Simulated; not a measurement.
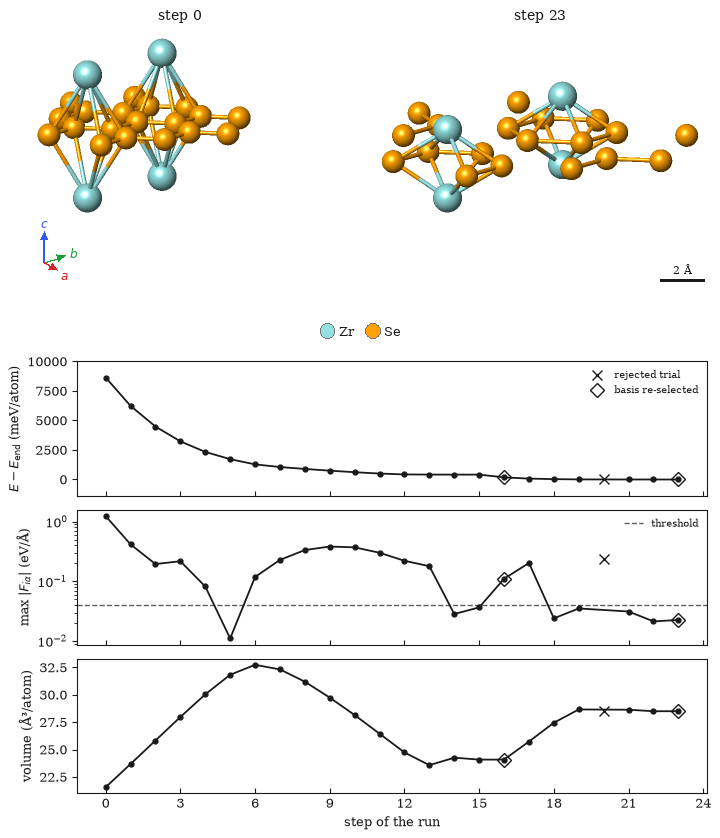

First and last geometry of a relaxation of crystalline ZrSe₆ (a generated structure, set up in P6/mmm) (coarse preliminary run), with the history of the run. The picture is a ball-and-stick view of the atoms within 5.0 Å of the atom that moves most (axes of the cell of the calculation), seen slightly off an axis.

These are results of DFT PBE, scalar-relativistic, plane waves, PAW, not measurements. Settings: plane-wave cutoff 420 eV; k-point mesh 6 × 6 × 4; occupations gaussian; smearing width 0.1 eV; no spin polarisation; cell and atoms relaxed; force threshold 0.04 eV/Å; at most 70 steps.

Q: Read the history and describe the run.

A: It converged. The largest moves relative to the cell, 0.24 Å, are those of Se atoms. Zr stays in place. The drawn cell changes as follows: a = b 5.442 → 8.396 Å (+54.3 %), c 5.885 → 3.268 Å (−44.5 %); the volume changes by +32.2 %. Among the contacts that change: Se–Se 5.885 → 3.268 Å, Zr–Zr 5.885 → 3.268 Å, Se–Se 3.144 → 5.075 Å, Se–Se 1.819 → 3.292 Å. Near contacts open: Se–Se (1.82 → 3.29 Å). Among the angles between lasting bonds that change: Zr–Se–Zr 116.8° → 65.3°, Zr–Se–Se 74.8° → 65.1°. The space group stays P6/mmm (No. 191). Over 20 accepted moves (23 points after the start) the energy falls by 8643 meV per atom. The largest force component goes from 1.2 to 0.023 eV/Å. The pressure goes from 140.34 to −0.05 GPa. The line search rejected the trial step at point 20 of the run, counted from 0. The SCF was repeated twice at an unchanged geometry on a basis and grid sized afresh for the cell, which shifted the energy by 232 meV per atom at most. Cost: 8.4 min on 1 thread of Arm Neoverse V1 (shared host), peak memory 0.58 GiB.
